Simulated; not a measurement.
Consider CH5FSi···H2S.

```tsv
atom	x (Å)	y (Å)	z (Å)
Si	-1.0961	0.7216	-0.3591
S	1.3541	-2.4529	-0.7992
H	-0.8163	0.5954	-1.8110
H	-2.2395	1.6448	-0.1460
C	0.4031	1.2465	0.5907
H	0.0689	-2.3635	-0.4206
F	-1.5758	-0.7288	0.1537
H	1.7583	-2.7419	0.4469
H	0.7240	2.2393	0.2629
H	0.1959	1.2934	1.6621
H	1.2235	0.5461	0.4194
```

The product side of a reaction path; geometry: PBE0-D4/def2-TZVP.

These are results of an electronic-structure code, RKS PBE0-D4/def2-TZVPP, not measurements.

### What will maps of the electron density and electron localisation function show?

Si–F (1.61 Å): ρ is about 1.1 e/Å³ halfway; the ELF peaks at about 0.85 in the valence shell of F, 0.6 Å from its nucleus, and is about 0.50 at the midpoint.
C–Si (1.85 Å): ρ is about 1 e/Å³ halfway; the ELF peaks at about 0.95 between the atoms (localised, covalent bonding).
C–H (1.09 Å): ρ at the midpoint is about 1.9 e/Å³; the ELF climbs to about 1 towards the hydrogen, as it does in any bond to H (a covalent bond by its length).

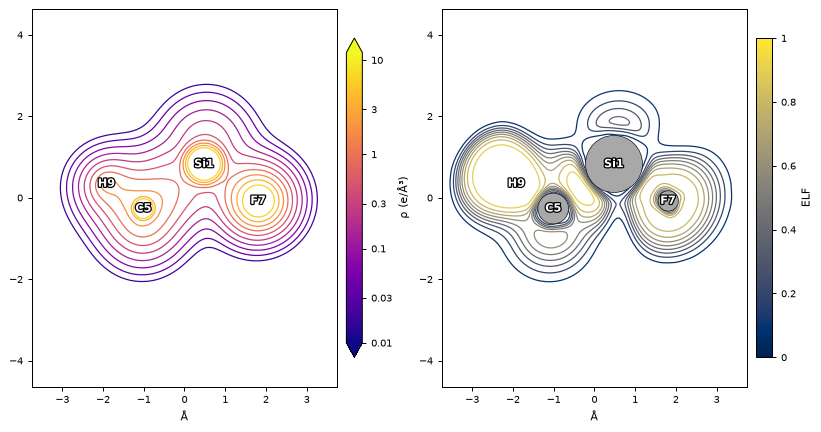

Computed electron density and electron localisation function on the plane of atoms C5, Si1 and F7, in this order. Grey discs cover the atomic cores in the ELF map. 

The PBE0-D4/def2-TZVPP run behind this (11 atoms in its input) took 6 s of wall time on 4 threads of Intel Xeon at 2.5 GHz. The command was `dft run in.yaml --threads 4 --pin off --events-out ev --progress --plain --max-ram 9574MiB`. The host was shared, and the program was a development build.
